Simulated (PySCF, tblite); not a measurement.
# C₇H₈Se: geometry, infrared bands and NMR shifts

Aim: predict the infrared bands and NMR shifts of C₇H₈Se (`c1cc(C2CC2)c[se]1`).

Computed with tblite 0.8.0 and PySCF 2.14.0, with density-fitted response routines of our own, on a single molecule in the gas phase. Atoms are numbered from 0 throughout.

## (1) The starting structure

16 atoms, charge 0, multiplicity 1; geometry from: force field or distance geometry start.

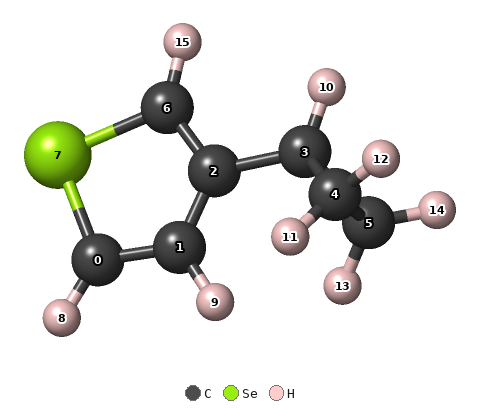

As it starts; carbon dark grey, selenium green, hydrogen pink, atoms numbered; sticks join atoms by distance.

## (2) Relaxing the molecule with GFN2-xTB

What the job is given:

```
{"job": {"kind": "relax", "xc": "GFN2-xTB", "basis": "xTB"}, "charge": 0, "multiplicity": 1}
C      2.433200    -0.884000    -0.496700
C      1.078100    -0.750600    -0.304800
C      0.606000     0.443100     0.055300
C     -0.891700     0.677000     0.286500
C     -1.850900    -0.070700    -0.568000
C     -1.673700    -0.465800     0.879700
C      1.473000     1.486100     0.182400
Se     3.246100     0.817800    -0.193600
H      2.961500    -1.779800    -0.774800
H      0.416400    -1.648100    -0.417800
H     -1.167900     1.686900     0.566800
H     -1.455400    -0.738400    -1.375500
H     -2.825400     0.435500    -0.833000
H     -1.098800    -1.426200     1.024800
H     -2.570900    -0.292500     1.493700
H      1.312800     2.518700     0.463700
```

Started as:

```console
> OMP_NUM_THREADS=1 python probes_run.py task.json out
```

The driver reads the jobs from task.json and runs them one after another.

Standard output:

```text
step      E/eV     max force
  0    -603.16746    5.314
  1    -603.53972    1.987
  2    -603.62944    0.798
  3    -603.68099    0.489
  4    -603.69398    0.363
  5    -603.71020    0.254
  6    -603.71754    0.271
  7    -603.72300    0.181
  8    -603.72571    0.134
  9    -603.72839    0.122
 10    -603.73068    0.146
 11    -603.73267    0.150
 12    -603.73440    0.110
 13    -603.73611    0.100
 14    -603.73780    0.095
 15    -603.73960    0.097
 16    -603.74172    0.122
 17    -603.74411    0.141
 18    -603.74613    0.108
 19    -603.74736    0.094
 20    -603.74809    0.077
 21    -603.74878    0.063
 22    -603.74954    0.067
 23    -603.75011    0.054
 24    -603.75041    0.039
 25    -603.75060    0.039
 26    -603.75080    0.041
 27    -603.75097    0.040
 28    -603.75109    0.027
 29    -603.75116    0.023
 30    -603.75122    0.020
 31    -603.75127    0.018
 32    -603.75131    0.013
 33    -603.75133    0.014
 34    -603.75134    0.011
 35    -603.75136    0.010
 36    -603.75137    0.010
```

The steps of the relaxation: (not every step is listed)

| step | energy from step 0 (eV) | largest force (eV/Å) |
| --- | --- | --- |
| 0 | 0.0000 | 5.3143 |
| 1 | -0.3723 | 1.9870 |
| 2 | -0.4620 | 0.7983 |
| 3 | -0.5135 | 0.4894 |
| 4 | -0.5265 | 0.3635 |
| 5 | -0.5427 | 0.2542 |
| 6 | -0.5501 | 0.2707 |
| 7 | -0.5555 | 0.1808 |
| 8 | -0.5583 | 0.1336 |
| 10 | -0.5632 | 0.1460 |
| 12 | -0.5669 | 0.1097 |
| 14 | -0.5703 | 0.0949 |
| 16 | -0.5743 | 0.1220 |
| 18 | -0.5787 | 0.1082 |
| 20 | -0.5806 | 0.0766 |
| 22 | -0.5821 | 0.0669 |
| 24 | -0.5829 | 0.0390 |
| 26 | -0.5833 | 0.0407 |
| 28 | -0.5836 | 0.0266 |
| 30 | -0.5838 | 0.0199 |
| 31 | -0.5838 | 0.0180 |
| 32 | -0.5838 | 0.0133 |
| 33 | -0.5839 | 0.0136 |
| 34 | -0.5839 | 0.0108 |
| 35 | -0.5839 | 0.0102 |
| 36 | -0.5839 | 0.0102 |

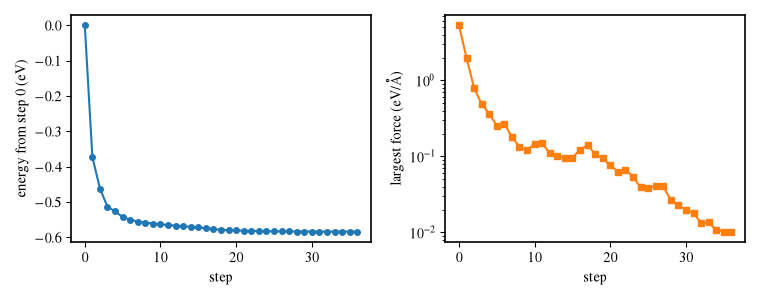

Energy and largest force along the relaxation.

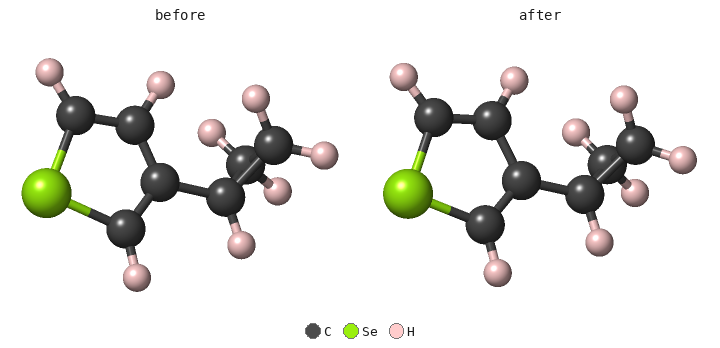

The geometry before (left) and after (right).

Close pairs (by a distance rule), those that changed most:

| bond | before (Å) | after (Å) | change (Å) |
| --- | --- | --- | --- |
| C1–C2 | 1.333 | 1.425 | +0.092 |
| C6–Se7 | 1.932 | 1.853 | -0.079 |
| C2–C3 | 1.533 | 1.474 | -0.060 |
| C0–Se7 | 1.910 | 1.853 | -0.057 |
| C4–H12 | 1.130 | 1.079 | -0.050 |
| C5–H13 | 1.129 | 1.079 | -0.049 |
| C1–H9 | 1.121 | 1.077 | -0.044 |
| C4–H11 | 1.120 | 1.079 | -0.041 |

The next job starts from the end point, and lists it.

## (3) Infrared spectrum with GFN2-xTB

What the job is given:

```
{"job": {"kind": "ir", "xc": "GFN2-xTB", "basis": "xTB"}, "charge": 0, "multiplicity": 1}
C      2.471106    -0.823995    -0.496151
C      1.126352    -0.831758    -0.332432
C      0.558661     0.418585     0.047715
C     -0.880557     0.636369     0.278169
C     -1.904432    -0.064824    -0.576382
C     -1.740850    -0.457354     0.854807
C      1.482228     1.412556     0.177492
Se     3.209945     0.845330    -0.176429
H      3.089019    -1.657816    -0.777663
H      0.534404    -1.719283    -0.479665
H     -1.117539     1.649336     0.582278
H     -1.548105    -0.738982    -1.340119
H     -2.786262     0.487802    -0.863214
H     -1.273305    -1.403501     1.080510
H     -2.510565    -0.176347     1.557637
H      1.282301     2.432826     0.452035
```

Standard output:

```text
mode    cm-1     km/mol
  1      64.3      0.00
  2     150.9      0.21
  3     177.8      0.41
  4     303.7      0.61
  5     321.0      1.16
  6     399.6      0.49
  7     465.6      1.05
  8     586.9      2.66
  9     598.3      1.38
 10     705.6      9.91
 11     718.7     10.93
 12     738.7     15.39
 13     751.5     23.01
 14     803.1      0.00
 15     840.2      3.26
 16     865.3      0.73
 17     883.8      2.53
 18     955.2      2.39
 19    1005.3      4.21
 20    1037.9     20.20
 21    1066.9      1.09
 22    1071.8     13.90
 23    1083.2      2.19
 24    1099.5      0.09
 25    1108.1     18.52
 26    1155.9      0.07
 27    1200.0     16.57
 28    1255.0      1.53
 29    1350.8      5.77
 30    1386.4     10.27
 31    1439.8      0.02
 32    1447.9     29.24
 33    1486.1      3.07
 34    1553.1     10.61
 35    3042.2     21.74
 36    3088.8     20.53
 37    3089.4     19.55
 38    3094.4     15.24
 39    3103.9     16.53
 40    3111.1     36.77
 41    3114.3     23.87
 42    3117.2     37.91
```

The strongest bands and the atoms that carry them (share of the mass-weighted mode):

| cm⁻¹ | km/mol | atoms |
| --- | --- | --- |
| 752 | 23.0 | C6 63 %, C0 18 %, H15 10 % |
| 1038 | 20.2 | H13 21 %, H11 20 %, C3 13 % |
| 1448 | 29.2 | C1 30 %, C0 25 %, C2 19 % |
| 3042 | 21.7 | H10 91 % |
| 3089 | 20.5 | H14 51 %, H12 41 % |
| 3111 | 36.8 | H11 24 %, H13 24 %, H12 15 %, H14 15 % |
| 3114 | 23.9 | H15 90 % |
| 3117 | 37.9 | H8 60 %, H9 29 % |

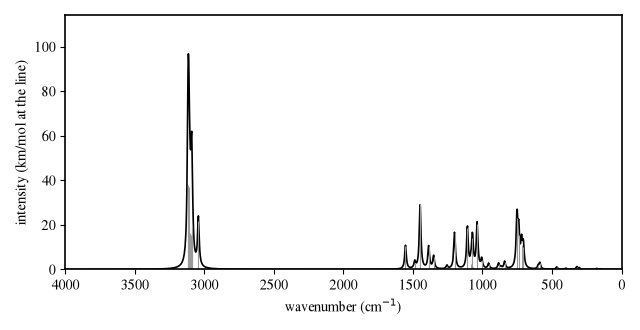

The infrared spectrum from these modes, unscaled. Lines are broadened to a width of 14 cm⁻¹ (Lorentzian).

## (4) Nuclear shieldings: PBE0/pcSseg-1

Settings changed since step 3:

```diff
@@ -1,2 +1,2 @@
-{"job": {"kind": "ir", "xc": "GFN2-xTB", "basis": "xTB"}, "charge": 0, "multiplicity": 1}
+{"job": {"kind": "nmr", "xc": "PBE0", "basis": "pcSseg-1"}, "charge": 0, "multiplicity": 1}
 C      2.471106    -0.823995    -0.496151
```

Level: GIAO PBE0/pcSseg-1 NMR shielding, non-relativistic, gas phase.

Standard output:

```text
coarse grid: 63368 points
cycle   1  E = -2672.1063019327  dE =  4.626e-01  |g| = 7.869e-01  |ddm| = 4.038e+00
cycle   2  E = -2672.0584710008  dE =  4.783e-02  |g| = 7.445e-01  |ddm| = 1.085e+00
cycle   3  E = -2672.1453999014  dE = -8.693e-02  |g| = 2.480e-01  |ddm| = 9.570e-01
cycle   4  E = -2672.1620650100  dE = -1.667e-02  |g| = 7.242e-02  |ddm| = 3.690e-01
cycle   5  E = -2672.1633452654  dE = -1.280e-03  |g| = 1.666e-02  |ddm| = 7.500e-02
cycle   6  E = -2672.1634159278  dE = -7.066e-05  |g| = 4.036e-03  |ddm| = 1.905e-02
cycle   7  E = -2672.1634196957  dE = -3.768e-06  |g| = 1.724e-03  |ddm| = 5.140e-03
final grid: 134512 points
cycle   8  E = -2672.1634702269  dE =  7.257e-07  |g| = 2.439e-03  |ddm| = 4.565e-03
cycle   9  E = -2672.1634681551  dE =  2.072e-06  |g| = 3.732e-03  |ddm| = 5.998e-03
cycle  10  E = -2672.1634716899  dE = -3.535e-06  |g| = 4.347e-04  |ddm| = 3.762e-03
cycle  11  E = -2672.1634717370  dE = -4.718e-08  |g| = 4.472e-05  |ddm| = 4.324e-04
cycle  12  E = -2672.1634717376  dE = -5.775e-10  |g| = 1.519e-05  |ddm| = 6.448e-05
converged SCF energy = -2672.1634717376

GIAO shielding tensors (ppm)
atom      isotropic    diamagn.    paramagn.     s11        s22        s33       span
  0 C       44.065     255.499    -211.434    -50.528     40.408    142.317    192.844
  1 C       58.692     250.036    -191.344    -26.793     49.104    153.765    180.558
  2 C       34.896     252.587    -217.690    -46.190     19.126    131.753    177.943
  3 C      170.183     244.866     -74.683    134.544    154.978    221.027     86.483
  4 C      174.383     252.655     -78.272    139.985    174.780    208.384     68.399
  5 C      174.671     252.668     -77.997    140.996    174.745    208.272     67.276
  6 C       53.115     250.362    -197.247    -36.408     61.806    133.945    170.353
  7 Se    1200.845    2997.288   -1796.443    873.982   1346.248   1382.306    508.324
  8 H       24.117      30.232      -6.115     20.966     23.651     27.735      6.769
  9 H       25.142      32.196      -7.053     20.583     24.534     30.309      9.725
 10 H       29.733      31.838      -2.105     21.259     29.601     38.340     17.081
 11 H       31.069      31.518      -0.450     24.829     29.851     38.526     13.698
 12 H       30.732      30.238       0.494     24.701     26.475     41.020     16.320
 13 H       31.009      31.555      -0.546     24.698     29.779     38.550     13.853
 14 H       30.719      30.193       0.527     24.648     26.494     41.015     16.368
 15 H       24.361      31.579      -7.219     20.857     24.389     27.836      6.978
```

It took 63 s on 1 thread of Arm Neoverse N1, shared host; peak memory 0.83 GiB.

The references, computed at this level on geometries of the same kind, shield at (ppm): 1H TMS 31.72, 13C TMS 186.9, 77Se Me2Se 1758. Their shielding less the atom's gives the shift. The references are single molecules in the gas phase. Atoms listed in one row are averaged.

| atoms | environment | σ (ppm) | δ (ppm) |
| --- | --- | --- | --- |
| C2 | substituted aromatic carbon | 34.9 | 152.0 |
| C0 | aromatic CH next to the ring selenium | 44.1 | 142.9 |
| C6 | aromatic CH next to the ring selenium | 53.1 | 133.8 |
| C1 | aromatic CH | 58.7 | 128.2 |
| C3 | three-membered-ring carbon | 170.2 | 16.7 |
| C4, C5 | three-membered-ring carbon | 174.5 | 12.4 |
| H8 | hydrogen on an aromatic CH next to the ring selenium | 24.12 | 7.60 |
| H15 | hydrogen on an aromatic CH next to the ring selenium | 24.36 | 7.36 |
| H9 | hydrogen on an aromatic CH | 25.14 | 6.57 |
| H10 | hydrogen on a three-membered-ring carbon | 29.73 | 1.98 |
| H12, H14 | hydrogen on a three-membered-ring carbon | 30.73 | 0.99 |
| H11, H13 | hydrogen on a three-membered-ring carbon | 31.04 | 0.68 |
| Se7 | selenium bonded to 2 C, in a 5-membered ring | 1201 | 557 |

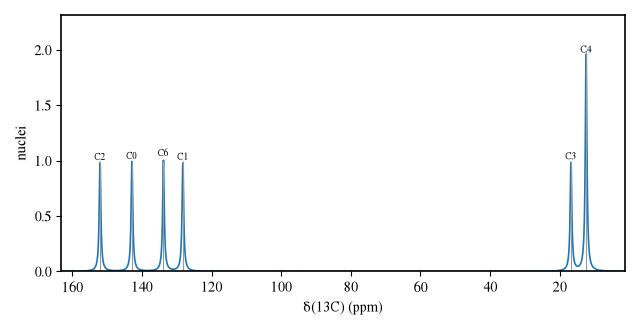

13C lines at the computed shifts, without couplings. Lines are broadened to a width of 0.56 ppm (Lorentzian).

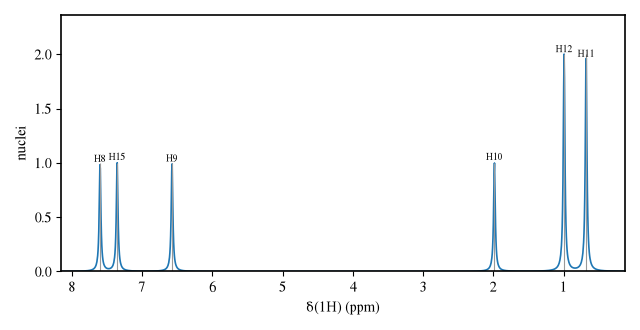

1H lines at the computed shifts, without couplings. Lines are broadened to a width of 0.03 ppm (Lorentzian).

Charges from the same density, by scheme (e):

| atoms | Mulliken | IAO | Hirshfeld | ESP fit |
| --- | --- | --- | --- | --- |
| C0 | -0.21 | -0.34 | -0.10 | -0.38 |
| C1 | -0.07 | -0.19 | -0.08 | -0.13 |
| C2 | -0.06 | -0.01 | -0.02 | 0.13 |
| C3 | -0.19 | -0.13 | -0.04 | -0.11 |
| C4, C5 | -0.18 | -0.29 | -0.09 | -0.29 |
| C6 | -0.22 | -0.37 | -0.11 | -0.43 |
| Se7 | 0.19 | 0.38 | 0.13 | 0.14 |

Mulliken charges:

C0 -0.21; C1 -0.07; C2 -0.06; C3 -0.19; C4 -0.18; C5 -0.18; C6 -0.22; Se7 0.19; H8 0.11; H9 0.08; H10 0.09; H11 0.14; H12 0.13; H13 0.14; H14 0.13; H15 0.09

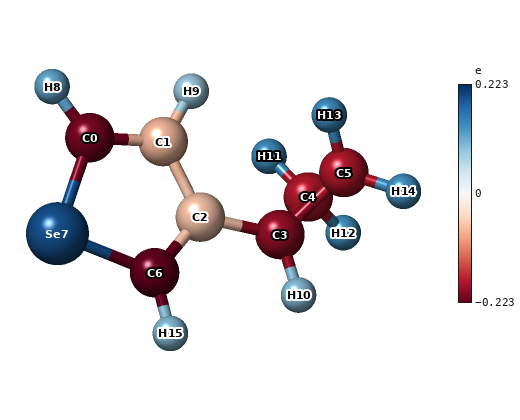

Mulliken charges, as colours on the atoms.

Mayer bond orders: C0–C1 1.60, C1–C2 1.22, C2–C3 1.02, C3–C4 0.94, C4–C5 0.97, C2–C6 1.53, C6–Se7 1.20, Se7–C0 1.20, C5–C3 0.94.

Ring of atoms C0, C1, C2, C6, Se7: NICS(0) -12.0, NICS(1) -10.7, NICS(1)zz -23.4 ppm (means of both faces).

Ring of atoms C3, C4, C5: NICS(0) -41.9, NICS(1) -7.4, NICS(1)zz -23.4 ppm (means of both faces).

In rings of three or four atoms NICS is ruled by the nearby σ bonds, so it says little on aromaticity.

The fields below are evaluated on a grid from the run's orbitals.

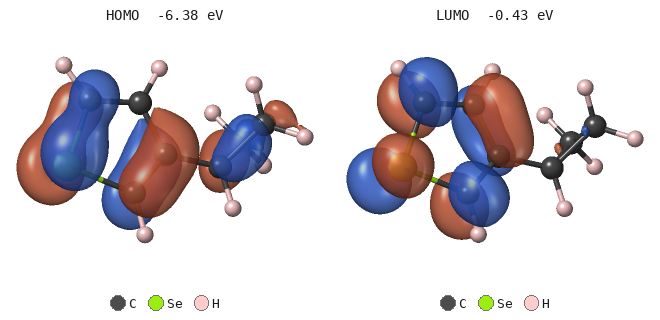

Frontier orbitals at PBE0/pcSseg-1; each surface holds 70 % of the orbital's density, blue and red mark the sign.

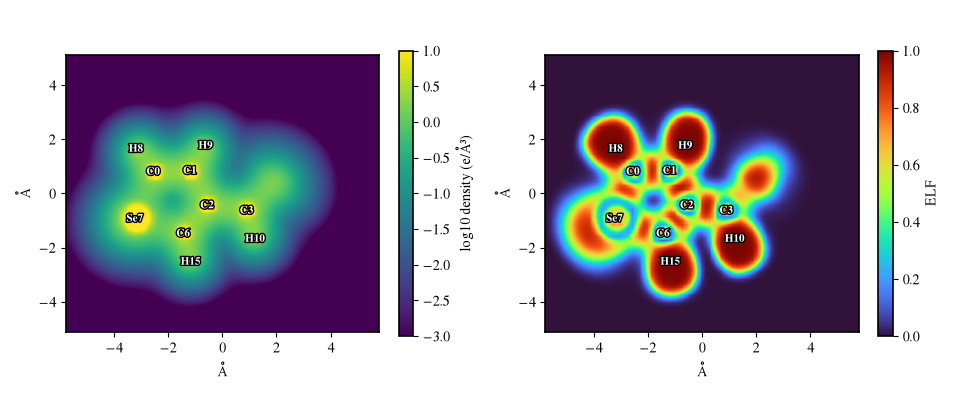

Density (left) and ELF (right) in a plane through or near 10 of the atoms.

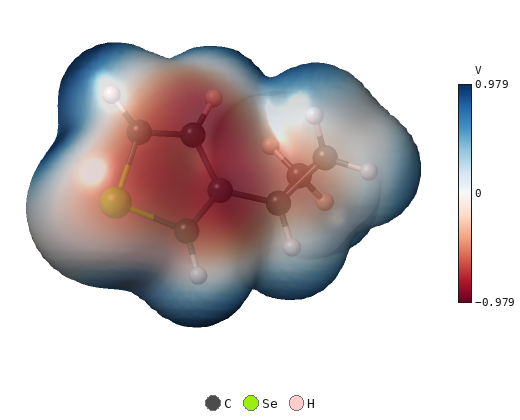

Electrostatic potential on the surface of density 0.002 e/bohr³; red is low, blue high. It runs from -0.84 V near C6 to 0.98 V near H8.

## (5) Results

| quantity | value |
| --- | --- |
| strongest single infrared mode (GFN2-xTB) | 3117 cm⁻¹, 38 km/mol |
| zero-point energy (GFN2-xTB) | 78.4 kcal/mol |
| 13C shifts against TMS (PBE0/pcSseg-1, means over atoms taken as alike) | 152.0, 142.9, 133.8, 128.2, 16.7, 12.4 ppm |
| 1H shifts against TMS (PBE0/pcSseg-1, means over atoms taken as alike) | 7.60, 7.36, 6.57, 1.98, 0.99, 0.68 ppm |
| 77Se shifts against Me2Se (PBE0/pcSseg-1) | 557 ppm |
| surface potential, least and greatest | -0.84 V and 0.98 V |

In words: Relaxing lowered the energy by 0.584 eV in 36 steps; the close pair that moved most is C1–C2, from 1.333 to 1.425 Å. All 42 modes are real, so the xTB geometry is a minimum. GFN2-xTB is a fitted tight-binding method: band positions and strengths are rough. Its intensities can rank the bands wrongly. At PBE0/pcSseg-1: Shielding is most anisotropic at Se7 (span 508 ppm, paramagnetic term -1796 ppm). NICS(1)zz of -23 ppm above the planar ring from C0 marks a diatropic (aromatic) ring current. By nearest atom (PBE0/pcSseg-1), the HOMO sits on Se7 24 %; C2, C6 about 19 % each and the LUMO on C0, C6 about 21 % each; Se7 20 %. Spin-orbit coupling is left out, which matters for shieldings and couplings at and beside the heavy atoms.
